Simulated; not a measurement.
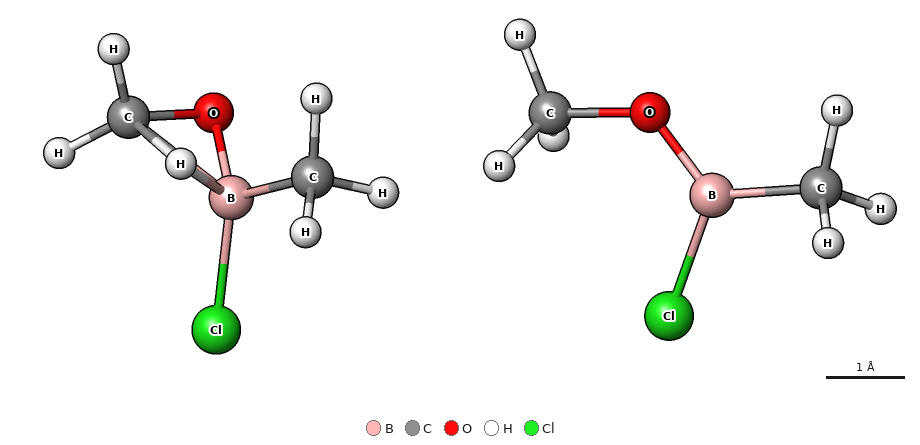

Two geometries of C₂H₆BClO (started from a transition state, displaced along its imaginary mode), drawn at one scale. One is the start of a relaxation, the other its converged end. A ball-and-stick model, seen at a tilt.

Level of theory: RKS PBE0-D4/def2-TZVP. Set-up: force threshold 0.005 eV/Å; at most 200 steps.

Which of the two is the end point?

Answer. The right one is the relaxed one. Over 17 geometry steps the energy falls by 255.7 kJ/mol. Largest force component: 1.6 eV/Å at the start, 0.0022 eV/Å at the end. An H atom moves most after the best rigid fit: 1.95 Å. By element the largest moves are H 1.95 Å, O 1.39 Å, C 0.64 Å, B 0.57 Å, Cl 0.41 Å. Near-neighbour distances that change, for instance: B–H 1.302 → 2.784 Å, B–C 1.693 → 2.439 Å, C–H 1.467 → 1.092 Å, B–O 1.453 → 1.341 Å. Bonds break, among them: B–H (1.30 → 2.78 Å). Bond angles that change, for instance: B–O–C 73.7° → 124.3°, B–C–H 98.0° → 110.4°, O–C–H 116.1° → 107.2°. Among other motions, groups turn about B–O by about 90°, C–O by about 45°.

Cost: a run of the PBE0-D4/def2-TZVP calculation behind this (11 atoms in its input) took 57 s of wall time on 4 threads of Arm Neoverse V1. The command was `dft run in.yaml --threads 4 --pin off --events-out ev --progress --plain --max-ram 9574MiB`. The host was shared, so the time is rough. The program was a development build.
